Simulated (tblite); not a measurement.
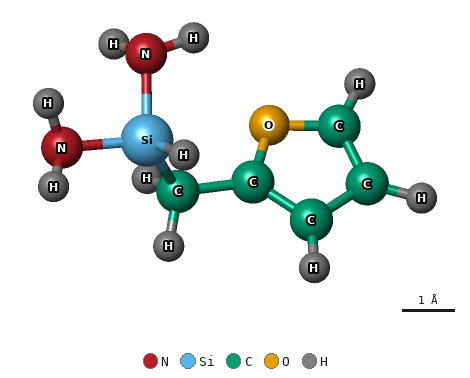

The structure as given in the input (ball-and-stick view, seen at a tilt).

# Geometry relaxation of C$_{5}$H$_{10}$N$_{2}$OSi (part 1 of 2)

C$_{5}$H$_{10}$N$_{2}$OSi, SMILES N[SiH](N)Cc1ccco1, computed with GFN2-xTB geometry optimisation, gas phase (tblite 0.8.0).

It belongs to a series of runs on one base structure; here: H on C replaced by 2-furyl.

### What the program printed
```
step      E/eV     max force
  0    -746.66204    2.764
  1    -746.84001    1.086
  2    -746.90362    0.727
  3    -747.00378    0.628
  4    -747.05636    0.610
  5    -747.10449    0.460
  6    -747.13987    0.423
  7    -747.15850    0.389
  8    -747.16810    0.281
  9    -747.17632    0.215
 10    -747.18293    0.253
 11    -747.19166    0.268
 12    -747.20183    0.323
 13    -747.21222    0.303
 14    -747.22079    0.193
 15    -747.22681    0.193
 16    -747.23134    0.176
 17    -747.23575    0.236
 18    -747.24041    0.196
 19    -747.24506    0.236
 20    -747.24900    0.200
 21    -747.25231    0.123
 22    -747.25536    0.151
 23    -747.25813    0.171
 24    -747.26097    0.153
 25    -747.26384    0.123
 26    -747.26613    0.102
 27    -747.26778    0.095
 28    -747.26906    0.084
 29    -747.27015    0.099
 30    -747.27126    0.100
 31    -747.27233    0.089
 32    -747.27320    0.086
 33    -747.27384    0.062
 34    -747.27430    0.060
 35    -747.27472    0.063
 36    -747.27526    0.079
 37    -747.27596    0.066
 38    -747.27681    0.071
 39    -747.27767    0.058
 40    -747.27847    0.071
 41    -747.27916    0.064
 42    -747.27977    0.062
 43    -747.28025    0.064
 44    -747.28075    0.070
 45    -747.28127    0.072
 46    -747.28179    0.053
 47    -747.28211    0.039
 48    -747.28235    0.035
 49    -747.28255    0.033
 50    -747.28276    0.044
 51    -747.28295    0.044
 52    -747.28310    0.026
 53    -747.28322    0.031
 54    -747.28331    0.024
 55    -747.28337    0.018
 56    -747.28340    0.012
 57    -747.28342    0.013
 58    -747.28345    0.011
 59    -747.28347    0.014
 60    -747.28350    0.011
 61    -747.28352    0.011
 62    -747.28354    0.011
 63    -747.28356    0.015
 64    -747.28359    0.021
 65    -747.28363    0.019
 66    -747.28366    0.012
 67    -747.28368    0.010
 68    -747.28369    0.011
 69    -747.28372    0.016
 70    -747.28376    0.020
 71    -747.28380    0.017
 72    -747.28383    0.010
 73    -747.28385    0.011
 74    -747.28387    0.011
 75    -747.28390    0.013
 76    -747.28393    0.015
 77    -747.28395    0.016
 78    -747.28398    0.016
 79    -747.28400    0.014
 80    -747.28403    0.014
 81    -747.28405    0.011
 82    -747.28408    0.012
 83    -747.28410    0.015
 84    -747.28414    0.016
 85    -747.28418    0.017
 86    -747.28423    0.014
 87    -747.28427    0.014
 88    -747.28430    0.016
 89    -747.28435    0.016
 90    -747.28441    0.018
 91    -747.28447    0.016
 92    -747.28452    0.015
 93    -747.28456    0.015
 94    -747.28460    0.014
 95    -747.28464    0.011
 96    -747.28466    0.012
 97    -747.28469    0.016
 98    -747.28472    0.015
 99    -747.28475    0.012
100    -747.28477    0.010
101    -747.28478    0.007
```

### Trajectory as extended XYZ (Å, eV, eV/Å), 12 of the 102 frames kept, from step=0 to step=101
```
19
Properties=species:S:1:pos:R:3:forces:R:3 step=0 energy=-746.66204
N    -3.1813   -0.5828   -0.3629   -2.5120  -1.1320  -0.2140
Si   -1.6510   -0.3294    0.2659    1.0740  -1.3190   1.6450
N    -1.9518    1.2314    0.8167    0.6790   2.0860   0.0170
C    -0.2732   -0.4764   -0.9664    1.0590  -0.9260  -0.4710
C     1.0811   -0.1819   -0.4152    0.1390   0.2820  -0.1860
C     2.1226   -0.9662    0.0157   -0.2940   0.3420  -0.0440
C     3.1629   -0.0729    0.3923   -0.0170   0.5720   0.0180
C     2.6925    1.1958    0.1600   -0.2110  -0.6430  -0.0850
O     1.4299    1.1349   -0.3421    0.2700  -0.4610   0.2970
H    -3.4391   -1.5636   -0.2715   -0.1920   0.2680  -0.5790
H    -3.8287   -0.0918    0.2637    0.0340  -0.1620  -0.6510
H    -1.5167   -1.2178    1.4488    0.4570   0.2060  -0.1030
H    -1.0977    1.6350    1.1770   -0.1450   0.3870   0.3020
H    -2.1957    1.7984   -0.0017   -0.1450   0.0880   0.5660
H    -0.2705   -1.4940   -1.3620    0.1360   0.0330  -0.0430
H    -0.4721    0.1793   -1.7977    0.0100   0.3190  -0.3130
H     2.1438   -2.0427    0.0636   -0.0190   0.2670  -0.0080
H     4.1358   -0.3317    0.7901   -0.3550   0.0700  -0.1570
H     3.0993    2.1857    0.2830    0.0300  -0.2760   0.0100
19
Properties=species:S:1:pos:R:3:forces:R:3 step=9 energy=-747.17632
N    -3.2211   -0.6724   -0.3090    0.0090   0.0570  -0.0470
Si   -1.6460   -0.3568    0.3442   -0.1000   0.0880  -0.0070
N    -1.8231    1.2996    0.8057   -0.0700   0.0330   0.0760
C    -0.2617   -0.5366   -0.9803    0.0940   0.0270  -0.0460
C     1.0732   -0.1838   -0.4370    0.0780  -0.0100  -0.0210
C     2.1078   -0.9554    0.0075    0.0250  -0.0050   0.0800
C     3.1425   -0.0639    0.3970    0.0010  -0.0560  -0.0120
C     2.6657    1.1852    0.1635    0.0000  -0.0100  -0.0560
O     1.4145    1.1248   -0.3461   -0.0100  -0.0090   0.0890
H    -3.5548   -1.6165   -0.4028    0.1710  -0.0840  -0.0960
H    -3.9502   -0.1347    0.1330   -0.0140   0.0530  -0.0360
H    -1.3627   -1.1942    1.5122    0.1730   0.1030   0.0740
H    -1.0604    1.7884    1.2420    0.1300  -0.1030   0.0360
H    -2.2128    1.9002    0.0952   -0.0620   0.0190   0.0120
H    -0.2077   -1.5338   -1.4061   -0.0450  -0.0900   0.0530
H    -0.4718    0.1553   -1.7959   -0.1050  -0.0050  -0.0360
H     2.1381   -2.0261    0.0589   -0.0290   0.0460  -0.0240
H     4.1105   -0.3257    0.7834   -0.1250   0.0290  -0.0210
H     3.1107    2.1556    0.2918   -0.1220  -0.0830  -0.0190
19
Properties=species:S:1:pos:R:3:forces:R:3 step=18 energy=-747.24041
N    -3.1815   -0.6662   -0.3306    0.0280  -0.0070  -0.0430
Si   -1.6425   -0.3169    0.3680    0.0550   0.0680  -0.1380
N    -1.8231    1.3259    0.8635    0.0460   0.0180   0.0190
C    -0.2907   -0.5547   -0.9812    0.1290   0.0320  -0.0120
C     1.0480   -0.1986   -0.4526    0.1240   0.0010   0.0290
C     2.0836   -0.9656    0.0001    0.0360  -0.0020   0.0520
C     3.1161   -0.0741    0.3988   -0.0720   0.0050  -0.0400
C     2.6313    1.1727    0.1648   -0.0150  -0.0020  -0.0420
O     1.3818    1.1092   -0.3479    0.0010   0.0320   0.0320
H    -3.4343   -1.6223   -0.5142    0.0300  -0.0040  -0.0300
H    -3.9741   -0.1703    0.0470    0.0520  -0.0640   0.0340
H    -1.2003   -1.0528    1.5511   -0.0590  -0.0630   0.1240
H    -0.9922    1.7480    1.2446   -0.0020   0.1010   0.0200
H    -2.2334    1.9560    0.1902    0.0080   0.0100   0.0540
H    -0.2408   -1.5738   -1.3562   -0.0940  -0.0100   0.0140
H    -0.5155    0.1068   -1.8192   -0.0220  -0.0620  -0.0140
H     2.1158   -2.0348    0.0471   -0.0180  -0.0230  -0.0210
H     4.0844   -0.3291    0.7930   -0.1870   0.0240  -0.0550
H     3.0576    2.1500    0.2910   -0.0400  -0.0540   0.0160
19
Properties=species:S:1:pos:R:3:forces:R:3 step=28 energy=-747.26906
N    -3.1156   -0.6598   -0.3663   -0.0530   0.0350  -0.0080
Si   -1.6083   -0.2724    0.3766    0.0310   0.0260  -0.0630
N    -1.7764    1.3618    0.8979   -0.0200   0.0170   0.0120
C    -0.3004   -0.5712   -0.9952    0.0190  -0.0140   0.0330
C     1.0365   -0.2134   -0.4783    0.0370   0.0140  -0.0600
C     2.0651   -0.9770   -0.0112    0.0120  -0.0100  -0.0250
C     3.0827   -0.0776    0.3961   -0.0130   0.0110   0.0140
C     2.5974    1.1670    0.1582   -0.0240  -0.0140   0.0190
O     1.3545    1.0964   -0.3659   -0.0100   0.0240  -0.0170
H    -3.3089   -1.6192   -0.6036    0.0380   0.0420  -0.0100
H    -3.9321   -0.2444    0.0497   -0.0690  -0.0300   0.0370
H    -1.2175   -0.9983    1.5871    0.0150  -0.0610   0.0520
H    -0.9544    1.8111    1.2693   -0.0190  -0.0080  -0.0320
H    -2.2540    1.9985    0.2800    0.0020   0.0270  -0.0030
H    -0.2925   -1.6109   -1.3140    0.0230   0.0170  -0.0040
H    -0.5334    0.0483   -1.8632    0.0070  -0.0410   0.0500
H     2.0973   -2.0461    0.0268    0.0130  -0.0240   0.0020
H     4.0398   -0.3282    0.8052    0.0120  -0.0070   0.0110
H     3.0103    2.1447    0.3083   -0.0020  -0.0050  -0.0090
19
Properties=species:S:1:pos:R:3:forces:R:3 step=37 energy=-747.27596
N    -3.1147   -0.6307   -0.3652   -0.0410  -0.0260  -0.0050
Si   -1.6058   -0.2540    0.3822    0.0350   0.0050  -0.0560
N    -1.7710    1.3802    0.9043    0.0090   0.0010   0.0010
C    -0.3010   -0.5860   -0.9925    0.0030   0.0100   0.0260
C     1.0426   -0.2226   -0.4973   -0.0230   0.0360   0.0130
C     2.0712   -0.9826   -0.0235   -0.0240   0.0070  -0.0160
C     3.0770   -0.0772    0.3988    0.0040  -0.0110   0.0060
C     2.5886    1.1658    0.1598   -0.0200  -0.0280   0.0010
O     1.3526    1.0888   -0.3793   -0.0240   0.0330  -0.0070
H    -3.2552   -1.5846   -0.6542   -0.0100   0.0010  -0.0560
H    -3.9520   -0.2968    0.0834    0.0090   0.0170   0.0480
H    -1.2253   -0.9993    1.5886    0.0090  -0.0030   0.0170
H    -0.9450    1.8319    1.2621    0.0060  -0.0020  -0.0080
H    -2.2644    2.0210    0.3027   -0.0040  -0.0160  -0.0120
H    -0.2904   -1.6312   -1.2964   -0.0240   0.0420   0.0160
H    -0.5463    0.0198   -1.8662    0.0210  -0.0380   0.0230
H     2.1062   -2.0522    0.0123    0.0260   0.0000   0.0060
H     4.0269   -0.3265    0.8225    0.0570  -0.0030   0.0160
H     2.9963    2.1455    0.3153   -0.0120  -0.0240  -0.0120
19
Properties=species:S:1:pos:R:3:forces:R:3 step=46 energy=-747.28179
N    -3.1299   -0.6138   -0.3524   -0.0070   0.0140  -0.0040
Si   -1.6111   -0.2471    0.3799    0.0420  -0.0080  -0.0200
N    -1.7640    1.3884    0.8983   -0.0070   0.0050   0.0100
C    -0.3026   -0.5919   -0.9833    0.0170  -0.0230  -0.0170
C     1.0434   -0.2268   -0.4944   -0.0290   0.0190   0.0280
C     2.0775   -0.9841   -0.0271   -0.0230   0.0040  -0.0020
C     3.0788   -0.0766    0.4008    0.0090   0.0020  -0.0070
C     2.5844    1.1645    0.1663   -0.0180  -0.0030  -0.0130
O     1.3488    1.0855   -0.3718   -0.0340   0.0190  -0.0070
H    -3.2554   -1.5289   -0.7537   -0.0010   0.0240   0.0050
H    -3.9560   -0.3531    0.1612    0.0040  -0.0150  -0.0020
H    -1.2239   -0.9947    1.5834   -0.0050  -0.0040   0.0240
H    -0.9331    1.8443    1.2385    0.0080  -0.0040  -0.0040
H    -2.2735    2.0232    0.3045   -0.0080   0.0030  -0.0120
H    -0.2989   -1.6425   -1.2627    0.0110  -0.0120  -0.0140
H    -0.5419   -0.0087   -1.8727    0.0080   0.0020   0.0130
H     2.1274   -2.0533   -0.0008   -0.0120  -0.0080   0.0110
H     4.0289   -0.3200    0.8281    0.0510  -0.0160  -0.0010
H     2.9913    2.1448    0.3151   -0.0060   0.0010   0.0130
19
Properties=species:S:1:pos:R:3:forces:R:3 step=55 energy=-747.28337
N    -3.1324   -0.6009   -0.3483    0.0070   0.0010  -0.0110
Si   -1.6084   -0.2471    0.3796   -0.0010  -0.0080   0.0070
N    -1.7594    1.3899    0.8949    0.0040   0.0000   0.0000
C    -0.3019   -0.6014   -0.9818    0.0090   0.0010  -0.0040
C     1.0386   -0.2284   -0.4856   -0.0030   0.0050   0.0050
C     2.0760   -0.9838   -0.0242   -0.0010  -0.0050  -0.0070
C     3.0796   -0.0754    0.3972    0.0020   0.0020   0.0000
C     2.5797    1.1647    0.1677   -0.0110   0.0040   0.0020
O     1.3402    1.0844   -0.3624   -0.0110   0.0070  -0.0050
H    -3.2528   -1.4969   -0.7908    0.0020  -0.0020  -0.0010
H    -3.9535   -0.3779    0.1895   -0.0100   0.0040   0.0030
H    -1.2266   -0.9904    1.5892   -0.0040  -0.0020  -0.0050
H    -0.9266    1.8484    1.2263    0.0090   0.0030  -0.0010
H    -2.2769    2.0211    0.3038    0.0000  -0.0010  -0.0040
H    -0.2902   -1.6522   -1.2615   -0.0040  -0.0010   0.0090
H    -0.5364   -0.0196   -1.8731   -0.0070   0.0070   0.0040
H     2.1229   -2.0530    0.0025    0.0070  -0.0150   0.0080
H     4.0358   -0.3182    0.8133    0.0140  -0.0030  -0.0040
H     2.9826    2.1459    0.3211   -0.0010   0.0020   0.0030
```

Run time: the GFN2-xTB geometry optimisation behind this (19 atoms in its input) needed 1.3 s (wall time) on one thread of Arm Neoverse N1, with a peak memory of 0.18 GiB. The host was shared with other jobs, which can slow a run.
